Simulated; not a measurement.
Run report: WSe$_{2}$, single-point calculation

- system: WSe$_{2}$ (3 atoms in the cell)
- method: DFT PBE, scalar-relativistic, plane waves, PAW, spin-polarised

The structure was made by a generator, so it may or may not be a known phase. Figures and captions count atoms from 1; the log counts them from 0 in places.

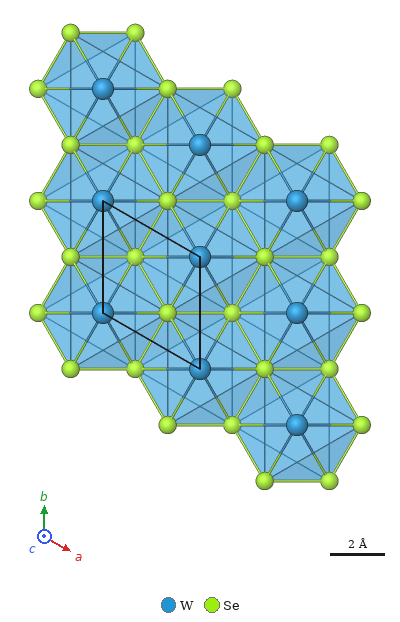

Figure 1. The structure as given in the input (polyhedral view of the cell of the calculation, repeated 2 × 2 × 1, along the c axis; polyhedra are completed across the faces of the cell).

### Key numbers

| quantity | value |
| --- | --- |
| outcome | converged |
| space group (tolerance 0.01 Å) | P3m1 (156) |
| electrons treated | 46 |
| free energy | −21316.9098 eV |
| Fermi energy | 9.052 eV |
| gap on the k-point mesh | none (metallic) |
| net moment of the cell | 2.92 μB |
| integrated absolute moment | 3.19 μB |
| pressure | 4.17 GPa |
| largest force (length of the vector) | 2.661 eV/Å |
| hardware | 1 thread of AMD EPYC (Zen 3), 32 GiB of memory available, shared host |
| wall time | 12 s |
| peak memory | 0.44 GiB |

### Remarks

Warnings of the run: spin is on but no starting moments are given. Spin–orbit coupling is left out, which matters for W.

### The input
```yaml
crystal:
  lattice:
    - [4.19754067, 0.0, 0.0]
    - [-2.09877034, 3.63517686, 0.0]
    - [0.0, 0.0, 5.52363781]
  atoms:
    - { symbol: W, position: [0.0, 0.0, 0.65298429] }
    - { symbol: Se, position: [0.33333333, 0.66666667, 0.34043204] }
    - { symbol: Se, position: [0.66666667, 0.33333333, 0.41080038] }
basis:
  ecutwfc: 420
kpoints:
  mp_grid: { grid: [6, 6, 4] }
hamiltonian:
  xc: pbe
scf:
  occupations: { method: gaussian, width: 0.1 }
  lower_state_search: "off"
output:
  forces: true
  stress: true
  eigenvalues: true
  populations: true
magnetization:
  spin_polarized: true
```

Launch command:
```bash
dft run input.yaml --threads 1 --pin off --max-ram 2560MiB --backend cpu --events-out ev --progress --plain --runs-dir out
```

### The program's output
```
band count auto-derived: 29 (N_el = 46.0; filled up to band 23; 28 by the electrons, moments and atoms)
Engine: dft, x86_64-unknown-linux-gnu
Pseudopotentials: kind: paw
Pseudopotential: W, paw, valence charge 14, recommended cutoff 420 eV (normal), W.paw
Pseudopotential: Se, paw, valence charge 16, recommended cutoff 420 eV (normal), Se.paw
Functional definition: PBE
  parameter kappa = 0.804
  parameter beta = 0.06672455060314922
  exchange = pbe_x(kappa = kappa, mu = beta*pi^2/3)
  correlation = pbe_c(beta = beta)
Crystal: 3 atoms, lattice volume = 84.284 Å³
Basis set: ecut = 420 eV, 1633 PW (Γ), exchange–correlation on 60×60×80 points (8 copies of the dense FFT grid, shifted against one another)
Bands: 29, of which v1, the nominal top of the filled ones, is band 23 counted from 1 (22 counted from 0)
Symmetry: 6 space group operations
Space group: P3m1 (ITA 156), of the structure as read, at distance tolerance 4.4e-5 Å
k-points: 24 of 144 (time reversal used)
Non-local potential: W, projectors of the file, l = 0: 3, l = 1: 2, l = 2: 2, l = 3: 1
Non-local potential: Se, projectors of the file, l = 0: 2, l = 1: 2, l = 2: 3, l = 3: 1
PAW form: soft (Blöchl's): semilocal exchange-correlation on the pseudo side does not see the compensation charge
PAW one-centre angular grid: W, 590 points (default); XC on 64 Gauss nodes
PAW one-centre angular grid: Se, 590 points (default); XC on 64 Gauss nodes
Initial density: superposition of atomic densities (chi_scale 0.1, normalization cell, long waves kept (reshape's long-wave potential 0.01 eV rms))
Initial wavefunctions: pseudopotential atomic-orbital guess
Functional: x = pbe(κ = 0.804, μ = 0.2195149727645171), c = pbe(β = 0.06672455060314922)
SCF iter   1: F=—  HF=-21317.116241 eV  |F-HF|=—  |Δ(HF+E_count)|=         —  Δρ=2.12e-2 (↑2.12e-2 ↓2.12e-2)  dr2=3.40e0  dr2_m=0.00e0  M=0.000 μB ∫|m|=0.000 μB  β_m=0.30  ethr=3.10e-3  ⟨swp⟩=5.8  Hψ=2948  notcnv=0
preconditioner: auto → none  [metal: Δε(μ)=0.022 eV  Ē_g=7.664 eV  σ=0.100 eV  W_gap=0.12  n_scr=22 (ndim 8)  ℏωp=17.2 eV  f_vac=0.169  D(μ)=4.62/eV (n_scr^D=40)  sad-step TF]
SCF iter   2: F=—  HF=-21313.618924 eV  |F-HF|=—  |Δ(HF+E_count)|=    3.50e0  Δρ=6.10e-2 (↑6.10e-2 ↓5.33e-2)  dr2=6.39e-1  dr2_m=2.48e0  M=5.084 μB ∫|m|=5.119 μB  ethr=3.10e-3  ⟨swp⟩=2.0  Hψ=994  notcnv=0  defer=23
Mixer restart at iter 2: flushing history
SCF iter   3: F=—  HF=-21316.777488 eV  |F-HF|=—  |Δ(HF+E_count)|=         —  Δρ=1.95e-2 (↑1.65e-2 ↓1.95e-2)  dr2=5.29e-1  dr2_m=1.99e-1  M=3.295 μB ∫|m|=3.365 μB  β_m=0.30  ethr=1.39e-3  ⟨swp⟩=3.8  Hψ=3196  notcnv=0  defer=49
SCF iter   4: F=—  HF=-21316.798511 eV  |F-HF|=—  |Δ(HF+E_count)|=   2.10e-2  Δρ=1.51e-2 (↑1.51e-2 ↓1.48e-2)  dr2=2.41e-1  dr2_m=1.44e-1  M=3.135 μB ∫|m|=3.247 μB  β_m=0.34  ethr=1.15e-3  ⟨swp⟩=2.1  Hψ=2153  notcnv=0  defer=31
SCF iter   5: F=—  HF=-21316.885674 eV  |F-HF|=—  |Δ(HF+E_count)|=   8.72e-2  Δρ=1.08e-2 (↑1.08e-2 ↓9.97e-3)  dr2=3.97e-1  dr2_m=5.31e-2  M=3.183 μB ∫|m|=3.317 μB  β_m=0.30  ethr=5.25e-4  ⟨swp⟩=2.1  Hψ=1919  notcnv=0  defer=31
SCF iter   6: F=—  HF=-21316.885529 eV  |F-HF|=—  |Δ(HF+E_count)|=   1.45e-4  Δρ=5.36e-3 (↑5.36e-3 ↓5.18e-3)  dr2=1.35e-2  dr2_m=1.94e-2  M=3.086 μB ∫|m|=3.277 μB  β_m=0.36  ethr=5.25e-4  ⟨swp⟩=2.0  Hψ=1942  notcnv=0  defer=31
SCF iter   7: F=—  HF=-21316.906388 eV  |F-HF|=—  |Δ(HF+E_count)|=   2.09e-2  Δρ=1.62e-3 (↑1.53e-3 ↓1.62e-3)  dr2=2.93e-4  dr2_m=1.81e-3  M=2.997 μB ∫|m|=3.259 μB  β_m=0.54  ethr=2.94e-5  ⟨swp⟩=2.0  Hψ=1866  notcnv=0  defer=31
SCF iter   8: F=—  HF=-21316.909299 eV  |F-HF|=—  |Δ(HF+E_count)|=   2.91e-3  Δρ=5.44e-4 (↑5.44e-4 ↓5.21e-4)  dr2=1.37e-4  dr2_m=1.87e-4  M=2.950 μB ∫|m|=3.237 μB  β_m=0.71  ethr=6.37e-7  ⟨swp⟩=2.0  Hψ=2501  notcnv=0  defer=31
SCF iter   9: F=—  HF=-21316.909682 eV  |F-HF|=—  |Δ(HF+E_count)|=   3.83e-4  Δρ=3.06e-4 (↑2.32e-4 ↓3.06e-4)  dr2=3.71e-5  dr2_m=5.13e-5  M=2.937 μB ∫|m|=3.222 μB  β_m=0.71  ethr=2.97e-7  ⟨swp⟩=2.5  Hψ=2395  notcnv=0  defer=31
SCF iter  10: F=—  HF=-21316.909754 eV  |F-HF|=—  |Δ(HF+E_count)|=   7.21e-5  Δρ=2.05e-4 (↑2.00e-4 ↓2.05e-4)  dr2=1.72e-5  dr2_m=2.97e-5  M=2.931 μB ∫|m|=3.215 μB  β_m=0.70  ethr=8.07e-8  ⟨swp⟩=2.0  Hψ=2445  notcnv=0  defer=31
SCF iter  11: F=—  HF=-21316.909805 eV  |F-HF|=—  |Δ(HF+E_count)|=   5.07e-5  Δρ=8.94e-5 (↑8.05e-5 ↓8.94e-5)  dr2=1.30e-6  dr2_m=5.42e-6  M=2.924 μB ∫|m|=3.207 μB  β_m=0.84  ethr=3.75e-8  ⟨swp⟩=2.0  Hψ=2225  notcnv=0  defer=31
SCF iter  12: F=—  HF=-21316.909817 eV  |F-HF|=—  |Δ(HF+E_count)|=   1.22e-5  Δρ=2.90e-5 (↑2.63e-5 ↓2.90e-5)  dr2=4.83e-7  dr2_m=5.38e-7  M=2.919 μB ∫|m|=3.200 μB  β_m=0.92  ethr=2.82e-9  ⟨swp⟩=2.7  Hψ=2595  notcnv=0  defer=31
SCF iter  13: F=—  HF=-21316.909818 eV  |F-HF|=—  |Δ(HF+E_count)|=   1.31e-6  Δρ=1.34e-5 (↑1.34e-5 ↓6.94e-6)  dr2=3.24e-7  dr2_m=4.91e-8  M=2.918 μB ∫|m|=3.199 μB  β_m=0.81  ethr=1.05e-9  ⟨swp⟩=2.5  Hψ=2683  notcnv=0  defer=31
SCF iter  14: F=—  HF=-21316.909818 eV  |F-HF|=—  |Δ(HF+E_count)|=   5.59e-8  Δρ=7.78e-6 (↑7.54e-6 ↓7.78e-6)  dr2=5.15e-7  dr2_m=7.05e-9  M=2.918 μB ∫|m|=3.198 μB  β_m=0.62  ethr=7.04e-10  ⟨swp⟩=2.0  Hψ=2196  notcnv=0  defer=31
SCF iter  15: F=—  HF=-21316.909818 eV  |F-HF|=—  |Δ(HF+E_count)|=   3.44e-8  Δρ=5.16e-6 (↑5.16e-6 ↓3.65e-6)  dr2=1.77e-7  dr2_m=4.05e-9  M=2.918 μB ∫|m|=3.198 μB  β_m=0.47  ethr=7.04e-10  ⟨swp⟩=2.0  Hψ=1654  notcnv=0  defer=31
SCF iter  16: F=-21316.909818 eV  HF=-21316.909818 eV  |F-HF|=6.84e-9  |Δ(HF+E_count)|=   1.48e-8  Δρ=1.84e-6 (↑1.84e-6 ↓1.53e-6)  dr2=1.13e-8  dr2_m=1.44e-9  M=2.918 μB ∫|m|=3.198 μB  ethr=2.17e-10  ⟨swp⟩=6.1  Hψ=4333  notcnv=0
SCF 1 converged in 16 iterations: F = -21316.909818 eV  dr2 = 1.13e-8
  greatest PAW one-centre occupation: 1.000 electrons in one spin orbital (limit 2), on the Se atom at site 2 (counted from 0), in its partial waves of l = 2
```

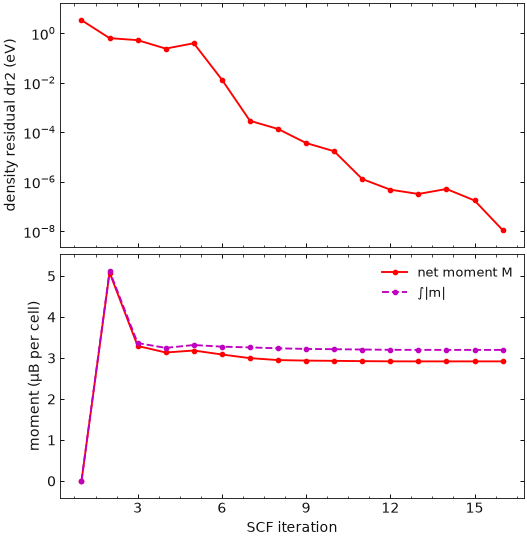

Figure 2. Convergence of the self-consistent field: density residual dr2 and magnetic moment against the SCF iteration. The residual falls almost steadily, with no more than small rises. The net moment goes from 0.0 to 2.9 μB per cell, with excursions between 0.0 and 5.1 on the way.

```
SCF converged after 16 iterations
Magnetization: 2.9180 μB (24.4590 up, 21.5410 down)
Absolute magnetization: 3.1936 μB (∫|ρ↑−ρ↓|, with the PAW one-centre terms)
Spin contamination: 0.0957 ħ² per cell (⟨S²⟩ above its minimum at these occupations)
Per-site moments (μB) at R_I (Å): [(1.9706302174166674, 1.1418618471852318), (-0.0378436386302819, 1.0124497355520374), (-0.045888939364959, 1.0124497355520374)]
Free energy (F): -21316.909818 eV
Harris-Foulkes:  -21316.909818 eV  (|F-HF|=6.84e-9)
Internal energy: -21316.898667 eV  (E = F + TS)
E sigma→0 (E₀):  -21316.904243 eV
Entropy (-TS):   -0.011151 eV (-3.717 meV/atom)
Fermi energy:    9.052309 eV
--- Per-component energies (eV) ---
  E_band       = -1050.691629
  E_kinetic    = 685.889137
  E_local      = -7557.498792  (includes V_loc(G=0)·N_el)
  E_nonlocal   = -1182.464789
  E_hartree    = 3563.625734
  E_xc         = -472.395519
  E_vxc        = -431.314685  (∫ρ·V_xc dr)
  E_paw        = -12388.329282  (= ΣΔE_a)
  E_vpaw       = 307.448753  (= ΣTr[D̂ρ^β])
  E_aug_tail   = -0.001212  (compensation charges beyond the density's cutoff)
  E_ewald      = -3965.723944
  E_smearing   = -0.011151  (= −TS)
  E_closure    = -0.000000  (closes the sum)
  Σ components = -21316.909818   (vs F -21316.909818, Δ=0.00e0)
--- Forces (eV/Å), atoms counted from 1 ---
  atom   1  W      0.00000000    -0.00000000    -2.66140736
  atom   2  Se     0.00000000     0.00000000     0.21598749
  atom   3  Se    -0.00000000     0.00000000     2.44533649
  max |Σ_I F_I| component: 8.34e-5 eV/Å
--- Stress (GPa, compression-positive) ---
       10.675046       0.000000       0.000000
        0.000000      10.675046      -0.000000
        0.000000      -0.000000      -8.853242
  P = ⅓ Tr σ = 4.1656 GPa (41.656 kbar)
--- Band table (eV; the first three rows and the last of 48) ---
  k-point 0 ↑: bands = ["-65.7569", "-40.2368", "-40.2368", "-40.1420", "-40.1420", "-40.1119", "-39.8821", "-39.8821", "-39.7977", "-39.7977", "-39.7717", "-30.2139", "-30.1407", "-30.1407", "-8.1013", "-1.3386", "2.6235", "2.6235", "2.9628", "6.1362", "6.1362", "6.7106", "7.7519", "8.3597", "8.3597", "9.4451", "10.5017", "10.5017", "14.4322"]
  k-point 1 ↑: bands = ["-65.7569", "-40.2368", "-40.2368", "-40.1420", "-40.1420", "-40.1119", "-39.8821", "-39.8821", "-39.7977", "-39.7977", "-39.7717", "-30.2139", "-30.1407", "-30.1407", "-8.0929", "-1.3514", "2.6333", "2.6333", "2.7403", "6.0965", "6.0965", "7.0652", "8.1164", "8.3114", "8.3114", "9.4721", "10.6592", "10.6592", "13.4512"]
  k-point 2 ↑: bands = ["-65.7569", "-40.2368", "-40.2368", "-40.1420", "-40.1420", "-40.1119", "-39.8821", "-39.8821", "-39.7977", "-39.7977", "-39.7717", "-30.2139", "-30.1407", "-30.1407", "-8.0844", "-1.3646", "2.5545", "2.6432", "2.6432", "6.0581", "6.0581", "7.2709", "8.2635", "8.2635", "8.6275", "9.7362", "10.8259", "10.8259", "12.2783"]
  k-point 23 ↓: bands = ["-64.7771", "-40.2482", "-40.2443", "-40.1506", "-40.1506", "-40.1254", "-39.8844", "-39.8810", "-39.8069", "-39.8069", "-39.7824", "-28.9316", "-28.9300", "-28.6503", "-5.9273", "-5.6094", "0.8990", "4.5413", "4.7989", "6.8443", "7.6816", "9.1807", "10.1463", "10.3835", "10.5467", "10.8422", "11.0234", "12.9110", "13.9436"]
--- Löwdin populations: 3 sites ---
  site symbol       q [e]    m [muB]
     0      W     13.7220     2.9818
     1     Se     16.0668    -0.0721
     2     Se     15.9036    -0.0779
  spilling = 0.006688 (of n_electrons = 46.000000)
```

### File populations.tsv
```
# site	symbol	l	j	q_up	q_dn
# orbitals = lowdin
# n_electrons = 46.000000
# spilling = 0.006688
0	W	0_5S	-	0.998085	0.997665
0	W	0_6S	-	0.577631	0.269801
0	W	1_5P	-	2.997740	2.997500
0	W	2_5D	-	3.778434	1.105173
1	Se	0_4S	-	0.952110	0.948053
1	Se	1_4P	-	2.045325	2.121475
1	Se	2_3D	-	4.999904	4.999887
2	Se	0_4S	-	0.940170	0.933781
2	Se	1_4P	-	1.972735	2.057081
2	Se	2_3D	-	4.999926	4.999898
```

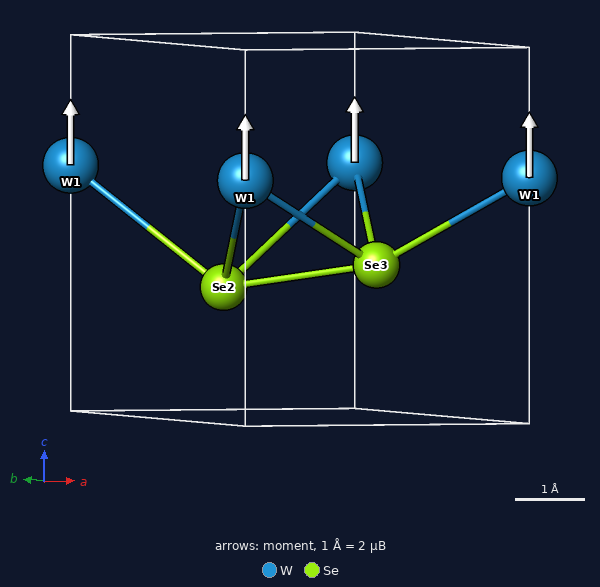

Figure 3. Magnetic moments of the sites as white arrows (ball-and-stick view of the cell of the calculation, seen at an oblique angle; atoms are numbered from 1 in the order of the input); small moments hardly show. The run is collinear, so the axis drawn is arbitrary. Site moments: W1 (1.97 μB). They are counted near the atoms and needn't add up to the moment of the cell.

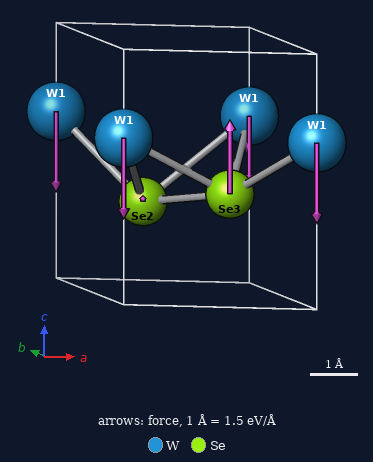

Figure 4. Forces on the atoms as pink arrows (ball-and-stick view of the cell of the calculation, seen slightly off an axis; atoms are numbered from 1 in the order of the input). The largest act on W1 (2.66 eV/Å); Se3 (2.45 eV/Å). The geometry is not a stationary point of this energy.
